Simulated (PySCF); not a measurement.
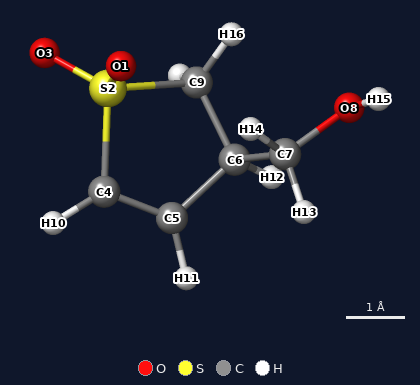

The structure (ball-and-stick view, seen at a tilt; atoms are numbered from 1 in the order of the input).

Excited-state calculation, with input and output: C₅H₈O₃S

The run: excited-state calculation of C₅H₈O₃S. Method and program: TDDFT PBE0/def2-SVPD, vertical, gas phase, core orbitals frozen in the response (PySCF 2.14.0).

The geometry comes from this level: GFN2-xTB.

**Input file**
```
{"job": {"kind": "uv", "xc": "PBE0", "basis": "def2-SVPD", "nstates": 6, "ntriplets": 2}, "charge": 0, "multiplicity": 1}
O     -1.218814     1.798592     1.063584
S     -1.674826     0.865563     0.068018
O     -2.925070     1.148480    -0.578362
C     -1.633653    -0.790699     0.766331
C     -0.517806    -1.384877     0.402604
C      0.432991    -0.595302    -0.459126
C      1.525763     0.014836     0.435841
O      2.503914     0.586991    -0.402372
C     -0.355877     0.510606    -1.139358
H     -2.417544    -1.157533     1.396794
H     -0.221250    -2.375490     0.713992
H      0.925043    -1.240511    -1.192611
H      1.970858    -0.770968     1.063451
H      1.062639     0.768950     1.084580
H      3.144983     1.058020     0.138826
H      0.241161     1.396324    -1.324712
H     -0.849511     0.179046    -2.047391
```

The first line tells a small driver script what to run in PySCF; the rest is the geometry in Å.

Hardware: 1 CPU thread, shared host.

Launch command:
```bash
OMP_NUM_THREADS=1 python <driver script> task.json out
```

**The program's output**
```
coarse grid: 15272 points
cycle   1  E = -817.7288271082  dE =  2.089e+00  |g| = 1.181e+00  |ddm| = 6.893e+00
cycle   2  E = -817.0094116140  dE =  7.194e-01  |g| = 2.264e+00  |ddm| = 4.308e+00
cycle   3  E = -817.9865748354  dE = -9.772e-01  |g| = 2.326e-01  |ddm| = 3.158e+00
cycle   4  E = -817.9980458201  dE = -1.147e-02  |g| = 9.214e-02  |ddm| = 5.740e-01
cycle   5  E = -817.9997749378  dE = -1.729e-03  |g| = 2.535e-02  |ddm| = 1.591e-01
cycle   6  E = -817.9999061850  dE = -1.312e-04  |g| = 4.729e-03  |ddm| = 4.719e-02
cycle   7  E = -817.9999107077  dE = -4.523e-06  |g| = 1.499e-03  |ddm| = 1.094e-02
final grid: 144392 points
cycle   8  E = -818.1128866076  dE = -3.645e-05  |g| = 1.247e-02  |ddm| = 1.711e-01
cycle   9  E = -818.1128338046  dE =  5.280e-05  |g| = 2.014e-02  |ddm| = 4.851e-02
cycle  10  E = -818.1129201413  dE = -8.634e-05  |g| = 2.532e-03  |ddm| = 2.987e-02
cycle  11  E = -818.1129213881  dE = -1.247e-06  |g| = 3.195e-04  |ddm| = 4.384e-03
cycle  12  E = -818.1129214024  dE = -1.435e-08  |g| = 1.817e-04  |ddm| = 8.355e-04
cycle  13  E = -818.1129214083  dE = -5.895e-09  |g| = 5.383e-05  |ddm| = 2.693e-04
cycle  14  E = -818.1129214088  dE = -4.763e-10  |g| = 2.396e-05  |ddm| = 1.038e-04
```

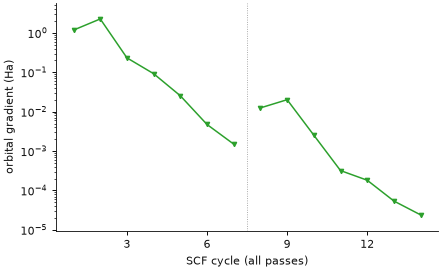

Convergence of the self-consistent field: orbital gradient against the SCF cycle. The dotted line marks the change from a coarse to the final integration grid. The first 7 cycles use a coarse grid, the final grid takes over at cycle 8, and the field converges after 14 cycles in all.

```
converged SCF energy = -818.1129214088

Static polarisability (au): isotropic 84.693, principal 73.097 81.297 99.685

Singlet excitations
state   eV       nm        f      main configurations
  1   5.8649    211.4   0.00574   H-1->L 0.71, H->L 0.28
  2   6.1951    200.1   0.05367   H->L 0.56, H-1->L 0.25, H-2->L 0.12
  3   6.4601    191.9   0.03446   H-2->L 0.85
  4   6.8872    180.0   0.03178   H-3->L 0.87
  5   7.1555    173.3   0.00212   H-4->L 0.88
  6   7.1960    172.3   0.00270   H-2->L+1 0.67, H->L+1 0.14

Triplet excitations (Tamm-Dancoff, eV): 4.3253 5.5786
```

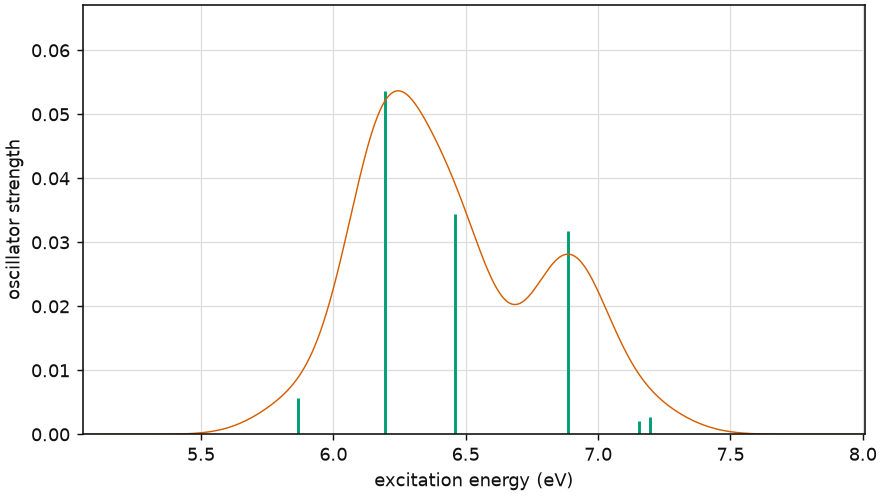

Computed excitations as sticks (degenerate states added up, dark ones marked on the axis), with a Gaussian envelope of 0.35 eV full width at half maximum, scaled to the tallest. Of the 6 states the lowest lies at 5.86 eV (f = 0.006); the strongest line is at 6.20 eV, or 200 nm (f = 0.054).

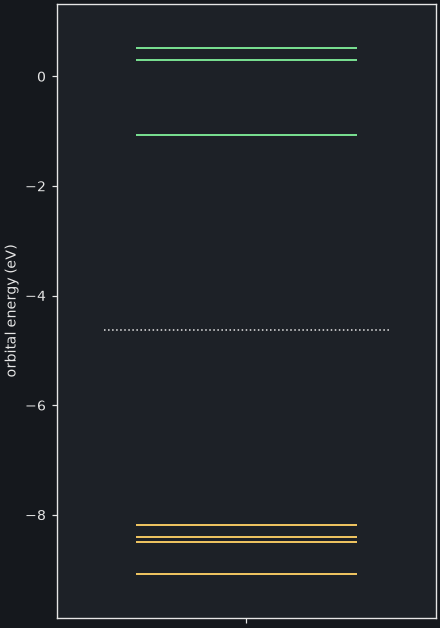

Orbital energies near the frontier; the dotted line parts filled from empty levels, and levels within 0.02 eV of each other stand side by side. Highest filled −8.18 eV, lowest empty −1.06 eV, 7.12 eV apart.

**Key numbers**

| quantity | value |
| --- | --- |
| outcome | converged |
| total energy | −818.112921 hartree |
| HOMO | −8.18 eV |
| LUMO | −1.06 eV |
| dipole moment | 5.27 D |
| mean polarisability | 84.69 a.u. |
| lowest singlet excitation | 5.86 eV |
| wall time | 72 s |
| peak memory | 1 GiB |

Hardware used: one thread of Arm Neoverse V1. The machine was shared with other jobs.
